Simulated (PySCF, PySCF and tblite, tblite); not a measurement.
# C₈H₉N: conformers and averaged spectra

Which conformers does C₈H₉N (`C/N=C/c1ccccc1`) populate, and what do their averaged NMR parameters look like?

Programs: PySCF 2.14.0 with density-fitted response routines of our own, and tblite 0.8.0. All values are computed, except where a source is named. Atoms count from 0 throughout.

## 1. The molecule as given

18 atoms, charge 0, multiplicity 1; geometry from: MMFF94s geometry.

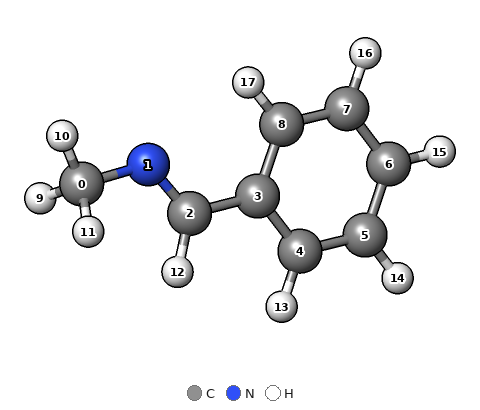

The starting geometry (carbon grey, nitrogen blue, hydrogen white), atoms numbered.

## 2. GFN2-xTB relaxation, conformer 1

What the job is given:

```
{"job": {"xc": "GFN2-xTB", "basis": "xTB", "kind": "relax"}, "charge": 0, "multiplicity": 1}
C     -3.445300    -0.298200    -0.375700
N     -2.114400     0.181600    -0.137700
C     -1.129300    -0.600100    -0.262200
C      0.235300    -0.152000    -0.029800
C      1.302300    -1.022800    -0.245500
C      2.600000    -0.610200    -0.008200
C      2.847200     0.673200     0.450700
C      1.792000     1.547100     0.667300
C      0.494800     1.140700     0.427700
H     -3.624600    -0.352300    -1.481100
H     -4.158000     0.432900     0.068000
H     -3.615100    -1.320200     0.058600
H     -1.238400    -1.665000    -0.538600
H      1.110000    -2.025700    -0.601200
H      3.421400    -1.291000    -0.178400
H      3.861700     0.992300     0.640100
H      1.987100     2.547600     1.025200
H     -0.341700     1.801800     0.589900
```

The run is started by

```
$ OMP_NUM_THREADS=1 python ens_run.py task.json out
```

This one command runs the whole study; its stages follow in the order run.

The program printed:

```text
step      E/eV     max force
  0    -669.36947    0.823
  1    -669.39268    0.459
  2    -669.40258    0.200
  3    -669.40331    0.115
  4    -669.40400    0.071
  5    -669.40430    0.052
  6    -669.40452    0.041
  7    -669.40474    0.062
  8    -669.40522    0.097
  9    -669.40606    0.116
 10    -669.40773    0.161
 11    -669.41069    0.231
 12    -669.41471    0.275
 13    -669.42037    0.239
 14    -669.42721    0.204
 15    -669.42886    0.266
 16    -669.43322    0.160
 17    -669.43581    0.101
 18    -669.43855    0.127
 19    -669.43953    0.096
 20    -669.44063    0.089
 21    -669.44151    0.105
 22    -669.44249    0.110
 23    -669.44321    0.074
 24    -669.44373    0.053
 25    -669.44420    0.073
 26    -669.44477    0.103
 27    -669.44546    0.074
 28    -669.44615    0.061
 29    -669.44668    0.067
 30    -669.44727    0.074
 31    -669.44802    0.090
 32    -669.44886    0.080
 33    -669.44977    0.071
 34    -669.45074    0.098
 35    -669.45166    0.124
 36    -669.45244    0.118
 37    -669.45318    0.083
 38    -669.45390    0.086
 39    -669.45483    0.108
 40    -669.45566    0.069
 41    -669.45617    0.054
 42    -669.45650    0.037
 43    -669.45686    0.051
 44    -669.45721    0.065
 45    -669.45779    0.066
 46    -669.45847    0.070
 47    -669.45902    0.062
 48    -669.45937    0.054
 49    -669.45962    0.034
 50    -669.45983    0.033
 51    -669.46015    0.030
 52    -669.46038    0.029
 53    -669.46055    0.028
 54    -669.46065    0.024
 55    -669.46076    0.023
 56    -669.46087    0.023
 57    -669.46099    0.027
 58    -669.46110    0.031
 59    -669.46123    0.031
 60    -669.46135    0.034
 61    -669.46148    0.037
 62    -669.46160    0.037
 63    -669.46175    0.033
 64    -669.46196    0.031
 65    -669.46225    0.044
 66    -669.46260    0.043
 67    -669.46297    0.045
 68    -669.46336    0.048
 69    -669.46368    0.053
 70    -669.46403    0.049
 71    -669.46430    0.043
 72    -669.46454    0.046
 73    -669.46465    0.031
 74    -669.46480    0.021
 75    -669.46490    0.027
 76    -669.46497    0.020
 77    -669.46505    0.017
 78    -669.46510    0.016
 79    -669.46514    0.010
 80    -669.46516    0.008
 81    -669.46519    0.009
 82    -669.46520    0.009
 83    -669.46522    0.008
 84    -669.46523    0.006
 85    -669.46523    0.005
 86    -669.46524    0.004
```

Relaxing gained 0.096 eV and moved the atoms by 0.31 Å on average (rms).

## 3. DFT optimisation, start 1: PBE0-D3(BJ)/def2-SVP

What the job is given:

```
{"job": {"kind": "geom", "xc": "PBE0", "basis": "def2-SVP", "d3": "d3bj", "grid": 1, "maxiter": 40}, "charge": 0, "multiplicity": 1}
C     -3.437045    -0.302114    -0.395278
N     -2.114911     0.169422    -0.155148
C     -1.128815    -0.610440    -0.252580
C      0.234469    -0.162219    -0.013360
C      1.300381    -0.792231    -0.653518
C      2.597765    -0.370517    -0.430243
C      2.845753     0.683226     0.434036
C      1.791458     1.316328     1.075491
C      0.494466     0.899001     0.854796
H     -3.868860     0.289120    -1.204829
H     -4.032802    -0.117624     0.500401
H     -3.486933    -1.369822    -0.654822
H     -1.242629    -1.673702    -0.523502
H      1.107517    -1.615016    -1.328098
H      3.418490    -0.863455    -0.931006
H      3.860178     1.011318     0.607245
H      1.987223     2.137969     1.748926
H     -0.340847     1.376594     1.341865
```

The program printed:

```text
step      E/eV     max force
  0     -9913.63731   0.5043
  1     -9913.70290   0.3613
  2     -9913.72527   0.8487
  3     -9913.72222   0.4135
  4     -9913.73600   0.3134
  5     -9913.74190   0.2108
  6     -9913.74661   0.2122
  7     -9913.75149   0.1889
  8     -9913.74674   0.7732
  9     -9913.75517   0.1325
 10     -9913.75602   0.1924
 11     -9913.75691   0.1752
 12     -9913.75759   0.0633
 13     -9913.75792   0.0725
 14     -9913.75815   0.0667
 15     -9913.75852   0.0741
 16     -9913.75868   0.0309
 17     -9913.75880   0.0278
 18     -9913.75887   0.0165
```

Run time: 4.5 min. Hardware: 1 thread of Arm Neoverse V1, shared host; peak memory 0.71 GiB.

Relaxing gained 0.122 eV and moved the atoms by 0.27 Å on average (rms).

## 4. Shieldings, conformer 1: PBE0/pcSseg-1 in chloroform

What the job is given:

```
{"job": {"xc": "PBE0", "basis": "pcSseg-1", "solvent": "chloroform", "kind": "nmr", "pop": true}, "charge": 0, "multiplicity": 1}
C     -3.458617    -0.369259    -0.285434
N     -2.153751     0.098241     0.067706
C     -1.139622    -0.517266    -0.378655
C      0.239637    -0.109349    -0.074659
C      1.313481    -0.844503    -0.589825
C      2.626012    -0.468803    -0.311076
C      2.874280     0.647927     0.484601
C      1.806874     1.387132     1.002456
C      0.498163     1.012652     0.725953
H     -4.017086     0.437718    -0.788677
H     -4.027365    -0.608050     0.629317
H     -3.458285    -1.261604    -0.943403
H     -1.242062    -1.409531    -1.032916
H      1.114507    -1.720010    -1.214834
H      3.458101    -1.049055    -0.716827
H      3.902700     0.945321     0.703641
H      2.002607     2.262762     1.626183
H     -0.354715     1.571515     1.116824
```

The program printed:

```text
coarse grid: 15336 points
cycle   1  E = -364.4371947099  dE =  1.355e+00  |g| = 3.661e-01  |ddm| = 4.151e+00
cycle   2  E = -364.4269430400  dE =  1.025e-02  |g| = 4.515e-01  |ddm| = 1.014e+00
cycle   3  E = -364.4722537870  dE = -4.531e-02  |g| = 1.114e-01  |ddm| = 4.994e-01
cycle   4  E = -364.4748000290  dE = -2.546e-03  |g| = 3.513e-02  |ddm| = 1.198e-01
cycle   5  E = -364.4750834833  dE = -2.835e-04  |g| = 6.704e-03  |ddm| = 4.721e-02
cycle   6  E = -364.4750928798  dE = -9.396e-06  |g| = 2.333e-03  |ddm| = 8.838e-03
final grid: 149008 points
cycle   7  E = -364.5276042998  dE = -3.314e-05  |g| = 7.782e-03  |ddm| = 4.718e-02
cycle   8  E = -364.5276014975  dE =  2.802e-06  |g| = 8.652e-03  |ddm| = 1.721e-02
cycle   9  E = -364.5276201540  dE = -1.866e-05  |g| = 1.288e-03  |ddm| = 8.536e-03
cycle  10  E = -364.5276205382  dE = -3.843e-07  |g| = 3.019e-04  |ddm| = 1.199e-03
cycle  11  E = -364.5276205549  dE = -1.661e-08  |g| = 1.064e-04  |ddm| = 3.792e-04
cycle  12  E = -364.5276205573  dE = -2.455e-09  |g| = 3.479e-05  |ddm| = 1.352e-04
cycle  13  E = -364.5276205576  dE = -2.456e-10  |g| = 1.240e-05  |ddm| = 3.813e-05
converged SCF energy = -364.5276205576

GIAO shielding tensors (ppm)
atom      isotropic    diamagn.    paramagn.     s11        s22        s33       span
  0 C      133.598     243.802    -110.204    106.330    117.363    177.101     70.771
  1 N      -99.818     328.858    -428.676   -469.646    -96.485    266.679    736.325
  2 C       16.965     253.076    -236.111    -79.857     45.019     85.733    165.591
  3 C       43.698     259.700    -216.002    -52.317     13.263    170.148    222.465
  4 C       47.167     250.335    -203.168    -54.921     28.100    168.323    223.244
  5 C       50.127     253.786    -203.659    -61.150     35.437    176.094    237.243
  6 C       47.260     253.855    -206.595    -64.430     31.420    174.789    239.220
  7 C       50.133     254.308    -204.176    -60.173     34.181    176.390    236.563
  8 C       52.673     249.449    -196.775    -55.065     31.605    181.480    236.546
  9 H       27.243      26.668       0.575     24.205     25.948     31.576      7.371
 10 H       27.225      26.640       0.585     24.215     25.914     31.548      7.333
 11 H       28.035      27.610       0.424     25.521     26.802     31.781      6.260
 12 H       23.070      32.872      -9.803     21.672     21.736     25.801      4.129
 13 H       23.652      32.407      -8.755     20.418     23.395     27.142      6.723
 14 H       23.558      29.132      -5.574     20.251     24.060     26.362      6.111
 15 H       23.581      28.521      -4.940     20.385     23.948     26.409      6.024
 16 H       23.563      29.724      -6.161     20.000     24.088     26.602      6.602
 17 H       22.684      33.098     -10.415     17.963     23.008     27.081      9.118
```

Run time: 33 s. Hardware: 1 thread of Arm Neoverse V1, shared host; peak memory 1.1 GiB.

In short: HOMO -7.04 eV, LUMO -1.34 eV; dipole 1.62 D.

## 5. Single-point energy, conformer 1: PBE0/def2-SVPD in chloroform

The job, as its differences from that of step 4:

```diff
@@ -1,2 +1,2 @@
-{"job": {"xc": "PBE0", "basis": "pcSseg-1", "solvent": "chloroform", "kind": "nmr", "pop": true}, "charge": 0, "multiplicity": 1}
+{"job": {"xc": "PBE0", "basis": "def2-SVPD", "solvent": "chloroform", "kind": "sp"}, "charge": 0, "multiplicity": 1}
 C     -3.458617    -0.369259    -0.285434
```

The program printed:

```text
coarse grid: 15336 points
cycle   1  E = -364.2413004301  dE =  1.268e+00  |g| = 3.527e-01  |ddm| = 1.952e+01
cycle   2  E = -364.2293783255  dE =  1.192e-02  |g| = 4.443e-01  |ddm| = 4.331e+00
cycle   3  E = -364.2748232459  dE = -4.544e-02  |g| = 1.058e-01  |ddm| = 1.594e+00
cycle   4  E = -364.2771413765  dE = -2.318e-03  |g| = 3.606e-02  |ddm| = 4.998e-01
cycle   5  E = -364.2774525694  dE = -3.112e-04  |g| = 6.793e-03  |ddm| = 2.299e-01
cycle   6  E = -364.2774630030  dE = -1.043e-05  |g| = 2.172e-03  |ddm| = 3.062e-02
cycle   7  E = -364.2774641660  dE = -1.163e-06  |g| = 4.619e-04  |ddm| = 7.183e-03
final grid: 149008 points
cycle   8  E = -364.3290602513  dE = -3.614e-05  |g| = 7.098e-03  |ddm| = 3.770e-01
cycle   9  E = -364.3290595433  dE =  7.080e-07  |g| = 7.505e-03  |ddm| = 1.049e-01
cycle  10  E = -364.3290739225  dE = -1.438e-05  |g| = 1.479e-03  |ddm| = 3.969e-02
cycle  11  E = -364.3290744285  dE = -5.060e-07  |g| = 2.763e-04  |ddm| = 4.439e-03
cycle  12  E = -364.3290744447  dE = -1.626e-08  |g| = 6.283e-05  |ddm| = 1.851e-03
cycle  13  E = -364.3290744456  dE = -8.605e-10  |g| = 2.453e-05  |ddm| = 2.939e-04
converged SCF energy = -364.3290744456
```

It took 22 s on 1 thread of Arm Neoverse V1, shared host; peak memory 1 GiB.

Key values: HOMO -7.03 eV, LUMO -1.39 eV; dipole 1.65 D.

## 6. Couplings, conformer 1: B3LYP/pcSseg-1+pcJ-1

The job, as its differences from that of step 5:

```diff
@@ -1,2 +1,2 @@
-{"job": {"xc": "PBE0", "basis": "def2-SVPD", "solvent": "chloroform", "kind": "sp"}, "charge": 0, "multiplicity": 1}
+{"job": {"xc": "B3LYP", "basis": {"default": "pcSseg-1", "H": "pcJ-1"}, "nuclei": ["H", "F", "P", "Si", "B"], "kind": "j"}, "charge": 0, "multiplicity": 1}
 C     -3.458617    -0.369259    -0.285434
```

The program printed:

```text
coarse grid: 15336 points
cycle   1  E = -364.8569614363  dE =  1.265e+00  |g| = 4.481e-01  |ddm| = 3.960e+00
cycle   2  E = -364.8136602620  dE =  4.330e-02  |g| = 6.359e-01  |ddm| = 1.340e+00
cycle   3  E = -364.9061723074  dE = -9.251e-02  |g| = 1.690e-01  |ddm| = 8.485e-01
cycle   4  E = -364.9123789649  dE = -6.207e-03  |g| = 4.189e-02  |ddm| = 1.782e-01
cycle   5  E = -364.9127781240  dE = -3.992e-04  |g| = 9.883e-03  |ddm| = 5.642e-02
cycle   6  E = -364.9127977142  dE = -1.959e-05  |g| = 4.167e-03  |ddm| = 1.229e-02
cycle   7  E = -364.9128019118  dE = -4.198e-06  |g| = 1.160e-03  |ddm| = 4.226e-03
final grid: 149008 points
cycle   8  E = -364.9849380287  dE = -3.689e-05  |g| = 6.291e-03  |ddm| = 3.243e-02
cycle   9  E = -364.9849309467  dE =  7.082e-06  |g| = 8.132e-03  |ddm| = 1.325e-02
cycle  10  E = -364.9849477229  dE = -1.678e-05  |g| = 1.803e-03  |ddm| = 8.101e-03
cycle  11  E = -364.9849486020  dE = -8.791e-07  |g| = 2.943e-04  |ddm| = 1.950e-03
cycle  12  E = -364.9849486155  dE = -1.349e-08  |g| = 1.623e-04  |ddm| = 4.391e-04
cycle  13  E = -364.9849486215  dE = -5.935e-09  |g| = 4.586e-05  |ddm| = 2.175e-04
cycle  14  E = -364.9849486219  dE = -4.670e-10  |g| = 1.199e-05  |ddm| = 4.294e-05
converged SCF energy = -364.9849486219

Indirect spin-spin couplings (Hz)
  i      j    bonds     total        FC       PSO       DSO        SD
  9 H   10 H    2    -22.454   -22.289     2.261    -2.426         -
  9 H   11 H    2    -11.278   -11.066     2.298    -2.510         -
  9 H   12 H    4     -3.417    -3.131     0.955    -1.241         -
  9 H   13 H    6     -0.771    -0.659     0.522    -0.634         -
  9 H   14 H    7      0.164     0.283     0.540    -0.660         -
  9 H   15 H    8     -0.766    -0.649     0.515    -0.632         -
  9 H   16 H    7      0.182     0.269     0.412    -0.498         -
  9 H   17 H    6     -0.654    -0.629     0.109    -0.134         -
 10 H   11 H    2    -11.307   -11.096     2.295    -2.507         -
 10 H   12 H    4     -3.413    -3.128     0.950    -1.235         -
 10 H   13 H    6     -0.769    -0.659     0.514    -0.624         -
 10 H   14 H    7      0.166     0.285     0.538    -0.657         -
 10 H   15 H    8     -0.767    -0.650     0.516    -0.633         -
 10 H   16 H    7      0.182     0.269     0.417    -0.505         -
 10 H   17 H    6     -0.657    -0.629     0.130    -0.159         -
 11 H   12 H    4      0.163    -0.143    -1.746     2.052         -
 12 H   15 H    6     -0.335    -0.144     0.879    -1.070         -
 12 H   16 H    5      0.648     0.860     1.074    -1.287         -
 12 H   17 H    4     -0.691    -0.403     1.374    -1.662         -
 13 H   14 H    3      8.466     8.683     0.111    -0.328         -
 13 H   15 H    4      0.770     1.085     1.472    -1.788         -
 13 H   16 H    5      0.358     0.680     1.474    -1.796         -
 13 H   17 H    4      1.311     1.634     1.525    -1.847         -
 14 H   15 H    3      8.357     8.595     0.192    -0.430         -
 14 H   16 H    4      0.793     1.116     1.500    -1.822         -
 14 H   17 H    5      0.434     0.750     1.458    -1.774         -
 15 H   16 H    3      8.131     8.356     0.191    -0.416         -
 15 H   17 H    4      0.907     1.216     1.451    -1.760         -
 16 H   17 H    3      8.919     9.123     0.133    -0.337         -
```

It took 53 s on 1 thread of Arm Neoverse V1, shared host; peak memory 1.2 GiB.

This run: HOMO -6.74 eV, LUMO -1.44 eV; dipole 1.14 D.

## 7. Boltzmann average: properties at PBE0/pcSseg-1 in chloroform

What the job is given:

```
{"job": {"study": "conf", "smiles": "C/N=C/c1ccccc1", "search": {"seed": 3053, "n_embed": 90, "ff_keep": 14, "window": 3.0, "nmax": 8, "temps": [150, 200, 250, 298.15, 400], "t_ref": 298.15, "order": 0.002, "geom": true}, "level": {"nmr": {"xc": "PBE0", "basis": "pcSseg-1", "solvent": "chloroform"}, "sp": {"xc": "PBE0", "basis": "def2-SVPD", "solvent": "chloroform"}, "j": {"xc": "B3LYP", "basis": {"default": "pcSseg-1", "H": "pcJ-1"}, "nuclei": ["H", "F", "P", "Si", "B"], "top": 4}}, "kind": "conf"}, "charge": 0, "multiplicity": 1}
C     -3.458617    -0.369259    -0.285434
N     -2.153751     0.098241     0.067706
C     -1.139622    -0.517266    -0.378655
C      0.239637    -0.109349    -0.074659
C      1.313481    -0.844503    -0.589825
C      2.626012    -0.468803    -0.311076
C      2.874280     0.647927     0.484601
C      1.806874     1.387132     1.002456
C      0.498163     1.012652     0.725953
H     -4.017086     0.437718    -0.788677
H     -4.027365    -0.608050     0.629317
H     -3.458285    -1.261604    -0.943403
H     -1.242062    -1.409531    -1.032916
H      1.114507    -1.720010    -1.214834
H      3.458101    -1.049055    -0.716827
H      3.902700     0.945321     0.703641
H      2.002607     2.262762     1.626183
H     -0.354715     1.571515     1.116824
```

The program printed:

```text
conformer  sym    E(xTB)   E(DFT)   G(298.15 K)  weight  dipole/D
    1     Cs      0.000    0.000    0.000   1.0000    1.651

mean shielding (ppm) by class
class atoms           150 K      200 K      250 K   298.15 K      400 K
  0 C  0            133.598    133.598    133.598    133.598    133.598
  1 N  1            -99.818    -99.818    -99.818    -99.818    -99.818
  2 C  2             16.965     16.965     16.965     16.965     16.965
  3 C  3             43.698     43.698     43.698     43.698     43.698
  4 C  4,8            49.92      49.92      49.92      49.92      49.92
  5 C  5,7            50.13      50.13      50.13      50.13      50.13
  6 C  6              47.26      47.26      47.26      47.26      47.26
  7 H  9,10,11       27.501     27.501     27.501     27.501     27.501
  8 H  12             23.07      23.07      23.07      23.07      23.07
  9 H  13,17         23.168     23.168     23.168     23.168     23.168
 10 H  14,16         23.561     23.561     23.561     23.561     23.561
 11 H  15            23.581     23.581     23.581     23.581     23.581
```

Run time: 1.8 min. Hardware: 1 thread of Arm Neoverse V1, shared host. This counts the runs that the step sums up.

The search (ETKDG and KDG, MMFF94s, GFN2-xTB) embedded 90 structures, kept 1 distinct ones after the force field and 1 after xTB; 1 was carried on (window 3.0 kcal/mol at the search's own energies). Energies: PBE0/def2-SVPD in chloroform with D3(BJ).

The conformers at 298 K:

```csv
no.,group,mirror pair,ΔE xTB,ΔE DFT,ΔG,weight (%),μ (D),N1–C2–C3–C4 (°),"A, B, C (GHz)"
1,Cs,no,0.00,0.00,0.00,100.0,1.65,179,"5.07, 0.91, 0.77"
```

Energies in kcal/mol. ΔG holds xTB vibrations and rotation, symmetry numbers and mirror pairs.

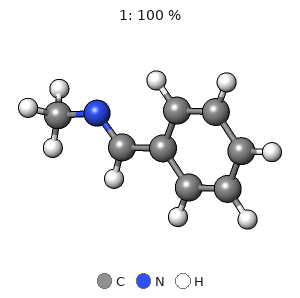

The one conformer.

Shifts against references run at the same level (15N NH3 267.8, 13C TMS 185.2, 1H TMS 31.25 ppm of shielding), by class of atoms, at 298 K:

```csv
atoms,environment,average
C2,C=N carbon,168.2
C3,substituted aromatic carbon,141.5
C6,aromatic CH,137.9
"C4, C8",aromatic CH,135.2
"C5, C7",aromatic CH,135.0
C0,methyl carbon bonded to N,51.6
H12,hydrogen on a C=N carbon,8.18
"H13, H17",hydrogen on an aromatic CH,8.08
"H14, H16",hydrogen on an aromatic CH,7.69
H15,hydrogen on an aromatic CH,7.67
"H9, H10, H11",hydrogen on a methyl carbon bonded to N,3.75
N1,imine nitrogen,367.6
```

Couplings (Hz, B3LYP/pcSseg-1+pcJ-1; one pair named for each class), from conformers that hold 100 % of the weight:

```csv
pair,bonds,average
H9–H10,2,-15.0
H13–H14,3,8.7
H14–H15,3,8.2
H9–H12,4,-2.2
H13–H17,4,1.3
H13–H15,4,0.8
H14–H16,4,0.8
```

Effective distances for nuclear Overhauser effects, ⟨r⁻⁶⟩^(−1/6) over all pairs of two classes (Å): H14···H15 2.49; H9···H12 2.60; H12···H13 2.65; H13···H14 2.80.

## 8. Outcome

| quantity | value |
| --- | --- |
| conformers | 1; the first in weight is no. 1 (Cs), 100 % at 298 K |
| root-mean-square dipole | 1.65 D |
| averaged 13C shifts (PBE0/pcSseg-1 in chloroform) | 168.2, 141.5, 137.9, 135.2, 135.0, 51.6 ppm |
| averaged 1H shifts (PBE0/pcSseg-1 in chloroform) | 8.18, 8.08, 7.69, 7.67, 3.75 ppm |

**Reading.** The search found one conformer in the window, so the averages are its own values.
